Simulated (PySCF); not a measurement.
C$_{3}$N$_{3}$Tm: single-point calculation

C$_{3}$N$_{3}$Tm (Tm(NC)3), computed with RKS B3LYP, Tm lcecp-1-SVP with ECP58, N def2-SVP, C def2-SVP; non-relativistic Hamiltonian with a scalar-relativistic core potential; density fitting (PySCF 2.14.0).

Some settings of this run were made unusual or wrong on purpose.

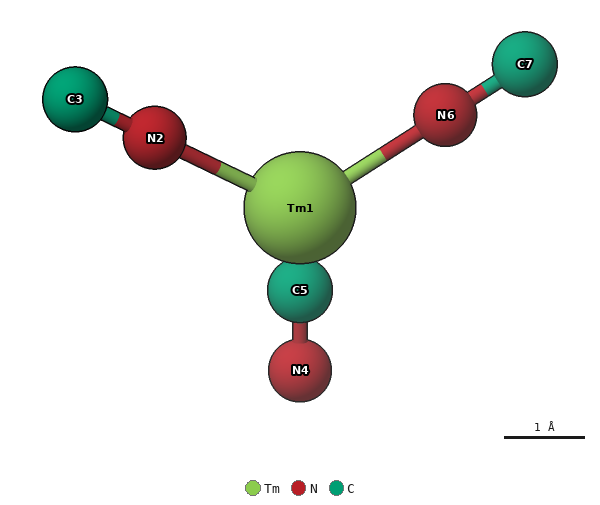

The input geometry (ball-and-stick view, seen at a tilt; atoms are numbered from 1 in the order of the input). Sticks mark near contacts. Bond lengths as drawn: C–N 1.07 to 1.19 Å, C–Tm 1.10 Å and N–Tm 2.17 Å.

Input file
```python
mol = gto.M(atom='''
Tm     0.00000    -0.00000    -0.00000
N      2.17109     0.00001    -0.00000
C      3.35960     0.00001    -0.00000
N     -1.08555     1.88021     0.00000
C     -0.55000     0.95263     0.00000
N     -1.08554    -1.88022    -0.00000
C     -1.67979    -2.90951    -0.00000''',
    basis={'Tm': 'lcecp-1-SVP', 'N': 'def2-SVP', 'C': 'def2-SVP'},
    ecp={'Tm': 'lcecp-1-SVP'},
    charge=0, spin=0)
mf = dft.RKS(mol, xc='B3LYP')
mf.grids.atom_grid = (50, 194)  # f atoms: at least (60, 302), unpruned
mf = mf.density_fit()  # Tm AutoAux, N def2-universal-JKFIT, C def2-universal-JKFIT
mf.conv_tol = 1e-08; mf.max_cycle = 74
mf.kernel(dm0)
```

The script is an equivalent of the set-up of the self-consistent field. The run itself was carried out by a driver, which started from the orbitals of the step before it where there was one and computed the further properties.

Run as:
```bash
OMP_NUM_THREADS=2 python <driver script>
```

What the program printed
```
init E= -321.976059427834
  HOMO = -0.215943995227263  LUMO = -0.211816363010816  gap/eV = 0.11232
cycle= 1 E= -315.454778159084  delta_E= 6.52  |g|= 0.817  |ddm|= 4.96
  HOMO = -0.130358850469582  LUMO = -0.114237877522983  gap/eV = 0.43867
cycle= 2 E= -315.02121531401  delta_E= 0.434  |g|= 1.48  |ddm|= 2.26
  HOMO = -0.237135658537616  LUMO = -0.178382121025082  gap/eV = 1.59877
cycle= 3 E= -315.604051867774  delta_E= -0.583  |g|= 0.345  |ddm|= 1.62
  HOMO = -0.234843639374283  LUMO = -0.174185479259354  gap/eV = 1.65059
cycle= 4 E= -315.623057885963  delta_E= -0.019  |g|= 0.164  |ddm|= 0.358
  HOMO = -0.227292107057702  LUMO = -0.169142761365809  gap/eV = 1.58232
cycle= 5 E= -315.628519691826  delta_E= -0.00546  |g|= 0.0457  |ddm|= 0.189
  HOMO = -0.234420501402052  LUMO = -0.169377519937454  gap/eV = 1.76991
cycle= 6 E= -315.629015250622  delta_E= -0.000496  |g|= 0.0191  |ddm|= 0.069
  HOMO = -0.233754452618854  LUMO = -0.170814856987452  gap/eV = 1.71267
cycle= 7 E= -315.629099706322  delta_E= -8.45e-05  |g|= 0.00271  |ddm|= 0.0258
  HOMO = -0.233773549224548  LUMO = -0.17057172579632  gap/eV = 1.71981
cycle= 8 E= -315.629101463098  delta_E= -1.76e-06  |g|= 0.000928  |ddm|= 0.00447
  HOMO = -0.233774837170408  LUMO = -0.170586230887764  gap/eV = 1.71945
cycle= 9 E= -315.629101721859  delta_E= -2.59e-07  |g|= 0.00013  |ddm|= 0.00134
  HOMO = -0.233784210792241  LUMO = -0.170595337146416  gap/eV = 1.71946
cycle= 10 E= -315.629101728716  delta_E= -6.86e-09  |g|= 2.28e-05  |ddm|= 0.000256
  HOMO = -0.233778882283838  LUMO = -0.170589599240197  gap/eV = 1.71947
```

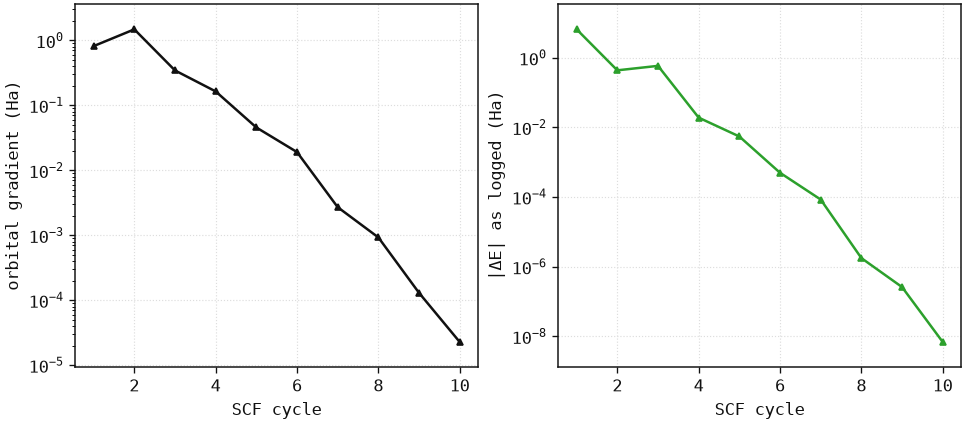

Convergence of the self-consistent field: orbital gradient and size of the energy change against the SCF cycle. The residual falls almost steadily, with no more than small rises.

```
Extra cycle  E= -315.629101728745  delta_E= -2.91e-11  |g|= 2.47e-05  |ddm|= 7.4e-05
converged SCF energy = -315.629101728745
```

Outcome

| quantity | value |
| --- | --- |
| outcome | converged |
| total energy | −315.629102 hartree |
| HOMO | −6.36 eV |
| LUMO | −4.64 eV |
| largest force (length of the vector) | 132.850 eV/Å |
| dipole moment | 2.46 D |
| hardware | 2 threads of Arm Neoverse V1, 24 GiB of memory available, shared host |
| wall time | 5.5 s (CPU time 11 s) |
| peak memory | 2.1 GiB |

Some settings of this run were drawn to be unusual or wrong (changed: overlap = [4, 1.1]). It converged; results that depend on the unusual settings are not reference values.
